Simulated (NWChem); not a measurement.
**CH3Cl2Pb− (SMILES [CH3][Pb-]([Cl])[Cl]): B3LYP/def2-SVP (core potential)**

What is the adiabatic ionisation energy of CH3Cl2Pb− at B3LYP/def2-SVP (core potential)? 

The calculation is run with NWChem 7.3.0.

## 1. The molecule

The species is CH3Cl2Pb− (7 atoms), meant as a singlet with charge -1. SMILES: `[CH3][Pb-]([Cl])[Cl]`. The shape comes from GFN2-xTB, which is rough for such elements, and wasn't checked as a minimum. The run starts from this shape.

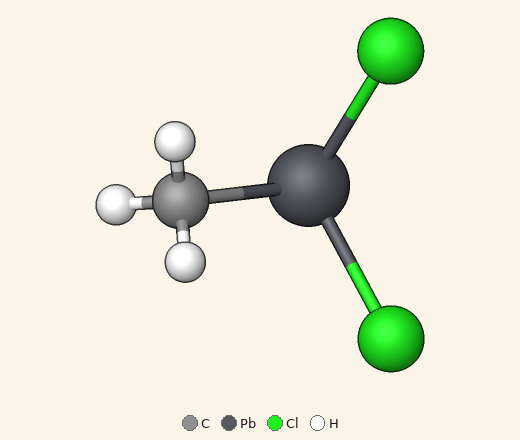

Viewed from a chosen angle; carbon grey, lead dark grey, chlorine green, hydrogen white.

## 2. A structure relaxation at B3LYP/def2-SVP (core potential)

ch3cl2pb.nw

```
start ch3cl2pb
memory total 2900 mb
charge -1

geometry units atomic noautosym noautoz
C  -1.95295636 -0.00321253 -0.01948308
Pb  2.19533263  0.00325033 -1.85758188
Cl  3.86666311 -3.96213207  0.54613085
Cl  3.84636745  3.97847820  0.54467576
H  -3.36847461 -0.27355675 -1.49282695
H  -2.38300133  1.76387036  0.92823347
H  -2.20396868 -1.50667864  1.35085182
end

basis "ao basis" spherical bse
C library def2-SVP
Pb library def2-SVP
Cl library def2-SVP
H library def2-SVP
end

ecp bse
Pb library def2-SVP
end

dft
xc b3lyp
grid coarse
convergence energy 1e-08
iterations 200
noprint "final vectors analysis"
end

driver
maxiter 60
xyz ch3cl2pb
end

task dft optimize
```

Command:

```
nwchem ch3cl2pb.nw > ch3cl2pb.out
```

The log of the run:

```text
[...]
          Wavefunction type:  closed shell.
          No. of atoms     :     7
          No. of electrons :    66
[...]
          Charge           :    -1
          Spin multiplicity:     1
[...]
          AO basis - number of functions:    91
[...]
              XC Information
              --------------
                         B3LYP Method XC Potential
                     Hartree-Fock (Exact) Exchange  0.200
                        Slater Exchange Functional  0.800 local
                    Becke 1988 Exchange Functional  0.720 non-local
              Lee-Yang-Parr Correlation Functional  0.810
                  VWN I RPA Correlation Functional  0.190 local
[...]
 d= 0,ls=0.0,diis     1  -1153.0339570618 -1.43D+03  2.33D-02  5.64D-01     1.4
[...]
         Total DFT energy =    -1153.123663490700
[...]
  wavefunction    = closed shell
[...]
@    0   -1153.12366349  0.0D+00  0.01239  0.00595  0.00000  0.00000     13.1
[...]
         Total DFT energy =    -1153.125012855148
[...]
@    1   -1153.12513160 -1.5D-03  0.00454  0.00179  0.04110  0.08793     29.5
[...]
@    8   -1153.12583292 -3.9D-06  0.00033  0.00014  0.00166  0.00284    122.1
[...]
         Total DFT energy =    -1153.125834321595
[...]
         Total DFT energy =  -1153.125834321595
[...]
@    9   -1153.12583432 -1.4D-06  0.00020  0.00009  0.00126  0.00233    130.4
[...]
 d= 0,ls=0.0,diis     3  -1153.1258346794  4.00D-09  2.36D-06  5.69D-08   133.1
         Total DFT energy =    -1153.125834679442
      One electron energy =    -2233.994270233734
           Coulomb energy =      879.721343999278
    Exchange-Corr. energy =      -79.482285643356
 Nuclear repulsion energy =      280.629377198371
[...]
         Total DFT energy =  -1153.125834679442
[...]
                         DFT ENERGY GRADIENTS
    atom               coordinates                        gradient
                 x          y          z           x          y          z
   1 C      -4.255014  -0.006911   1.000918   -0.000126  -0.000022   0.000143
   2 Pb     -0.211616  -0.004834  -0.944298    0.000119  -0.000017  -0.000040
   3 Cl      1.378939  -3.917898   1.729394    0.000022  -0.000010  -0.000003
   4 Cl      1.356160   3.933243   1.703587   -0.000008  -0.000020   0.000012
   5 H      -5.782453  -0.268455  -0.400540   -0.000052  -0.000073  -0.000059
   6 H      -4.511482   1.806020   1.991141   -0.000008   0.000042   0.000043
   7 H      -4.296646  -1.569637   2.373882    0.000054   0.000100  -0.000096
[...]
@   10   -1153.12583468 -3.6D-07  0.00014  0.00007  0.00054  0.00114    136.9
[...]
      Optimization converged
[...]
@   10   -1153.12583468 -3.6D-07  0.00014  0.00007  0.00054  0.00114    136.9
[...]
```

Wall time 2.3 min (1 thread of AMD EPYC 9R14 (Zen 4), shared host); peak memory 0.12 GiB.

The path in brief:

| step | energy from the first frame kept (eV) |
| --- | --- |
| 0 | 0.0000 |
| 1 | -0.0399 |
| 2 | -0.0448 |
| 3 | -0.0505 |
| 4 | -0.0521 |
| 5 | -0.0549 |
| 6 | -0.0573 |
| 7 | -0.0589 |
| 8 | -0.0590 |
| 9 | -0.0591 |
| 10 | -0.0591 |

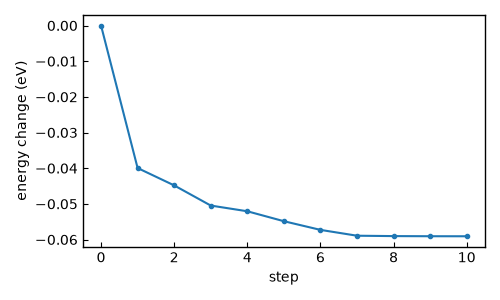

Energy along the run.

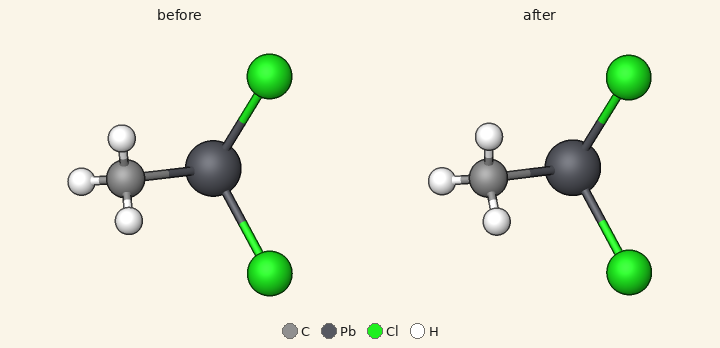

Before and after, at one scale.

After the run. Bond lengths: C1–Pb2 2.374 Å, Pb2–Cl3 2.645 Å, Pb2–Cl4 2.645 Å, C1–H5 1.106 Å, C1–H6 1.102 Å, C1–H7 1.101 Å. Angles: C1–Pb2–Cl3 93.1°, C1–Pb2–Cl4 93.1°, Cl3–Pb2–Cl4 103.5°, Pb2–C1–H5 111.6°, Pb2–C1–H6 108.5°, Pb2–C1–H7 107.7°, H5–C1–H6 109.8°, H5–C1–H7 109.5°, H6–C1–H7 109.7°.

## 3. Doublet neutral CH3Cl2Pb at the same level

ch3cl2pb.nw

```
START ch3cl2pb
TITLE "CH3Cl2Pb B3LYP"
memory total 2900 mb

GEOMETRY units angstrom noautosym
zmatrix
  C
  Pb 1 2.401028
  Cl 2 2.608336 1 96.39054
  Cl 2 2.608537 1 96.31221 3 -108.27755
  H 1 1.090608 2 109.78694 3 -117.95111
  H 1 1.085225 5 107.41968 2 122.24752
  H 1 1.08465 6 107.30157 5 -115.11486
end
END

BASIS spherical bse
* library def2-SVP
END

ECP bse
Pb library def2-SVP
END

DFT
xc b3lyp
mult 2
grid coarse
convergence energy 1e-08
iterations 150
print low
END

DRIVER
maxiter 60
xyz ch3cl2pb
END

TASK dft optimize
```

Command:

```
nwchem ch3cl2pb.nw > ch3cl2pb.out
```

The log of the run:

```text
[...]
 d= 0,ls=0.0,diis     1  -1152.8938176704 -1.43D+03  1.24D-02  1.44D-01     1.6
[...]
         Total DFT energy =    -1153.000668602454
[...]
@    0   -1153.00066860  0.0D+00  0.01455  0.00861  0.00000  0.00000     59.4
[...]
         Total DFT energy =    -1153.007441304372
[...]
@    1   -1153.00806485 -7.4D-03  0.01019  0.00531  0.13680  0.37571     89.7
[...]
@   13   -1153.01155519 -5.8D-07  0.00004  0.00002  0.00725  0.01655    310.4
[...]
         Total DFT energy =    -1153.011555309691
[...]
         Total DFT energy =  -1153.011555309691
[...]
@   14   -1153.01155531 -1.2D-07  0.00002  0.00001  0.00237  0.00541    320.1
[...]
 d= 0,ls=0.0,diis     3  -1153.0115553302 -8.53D-11  3.58D-07  7.36D-10   323.4
[...]
         Total DFT energy =    -1153.011555330229
      One electron energy =    -2231.640953752526
           Coulomb energy =      871.595945243229
    Exchange-Corr. energy =      -79.193256470214
 Nuclear repulsion energy =      286.226709649281
[...]
      <S2> =      0.7609 (Exact =     0.7500)
[...]
         Total DFT energy =  -1153.011555330229
                         DFT ENERGY GRADIENTS
    atom               coordinates                        gradient
                 x          y          z           x          y          z
   1 C      -0.495963   0.710007  -4.642911    0.000000  -0.000010  -0.000007
   2 Pb     -0.369065   0.599146   0.115197    0.000002   0.000011  -0.000012
   3 Cl      4.332837   0.308309   0.807744   -0.000004   0.000004   0.000006
   4 Cl     -1.884992  -3.850765   0.872269   -0.000004   0.000000  -0.000001
   5 H      -1.614152   2.375037  -5.142644    0.000000  -0.000001   0.000002
   6 H      -1.386740  -1.129741  -4.959564    0.000001  -0.000002   0.000007
   7 H       1.539436   0.825534  -4.992622    0.000004  -0.000003   0.000005
[...]
@   15   -1153.01155533 -2.1D-08  0.00001  0.00000  0.00032  0.00068    327.6
[...]
      Optimization converged
[...]
@   15   -1153.01155533 -2.1D-08  0.00001  0.00000  0.00032  0.00068    327.6
[...]
```

It took 5.5 min on 1 thread of AMD EPYC 9R14 (Zen 4), shared host; peak memory 0.12 GiB.

The path in brief:

| step | energy from the first frame kept (eV) |
| --- | --- |
| 0 | 0.0000 |
| 1 | -0.2013 |
| 2 | -0.2384 |
| 3 | -0.2730 |
| 4 | -0.2839 |
| 5 | -0.2876 |
| 6 | -0.2920 |
| 7 | -0.2945 |
| 8 | -0.2955 |
| 9 | -0.2960 |
| 10 | -0.2961 |
| 11 | -0.2962 |
| 12 | -0.2962 |
| 13 | -0.2962 |
| 14 | -0.2962 |
| 15 | -0.2962 |

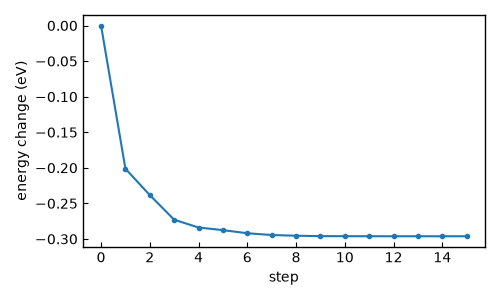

Energy along the run.

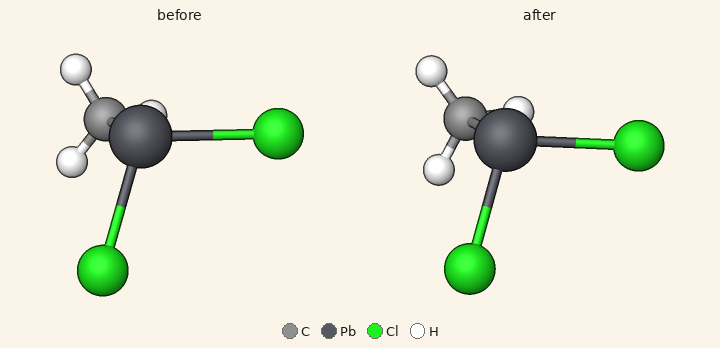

Before and after, at one scale.

After the run. Bond lengths: C1–Pb2 2.519 Å, Pb2–Cl3 2.520 Å, Pb2–Cl4 2.520 Å, C1–H5 1.094 Å, C1–H6 1.095 Å, C1–H7 1.095 Å. Angles: C1–Pb2–Cl3 100.0°, C1–Pb2–Cl4 99.9°, Cl3–Pb2–Cl4 103.5°, Pb2–C1–H5 105.9°, Pb2–C1–H6 98.3°, Pb2–C1–H7 98.3°, H5–C1–H6 116.5°, H5–C1–H7 116.5°, H6–C1–H7 116.6°.

## 4. What came out

Level: B3LYP/def2-SVP (core potential).

| quantity | value |
| --- | --- |
| singlet CH3Cl2Pb−: total energy at the end | -1153.12583 Eh |
| doublet neutral CH3Cl2Pb: total energy at the end | -1153.01156 Eh |
| doublet neutral CH3Cl2Pb: ⟨S²⟩ | 0.761 |
| adiabatic ionisation energy (to the doublet neutral, no zero-point term) | 3.110 eV |

In words: The adiabatic ionisation energy (to the doublet neutral, no zero-point term) is 3.11 eV (72 kcal/mol). The optimisation (singlet CH3Cl2Pb−) took 11 steps and changed the energy by -0.059 eV. The optimisation (doublet neutral CH3Cl2Pb) took 16 steps and changed the energy by -0.296 eV.
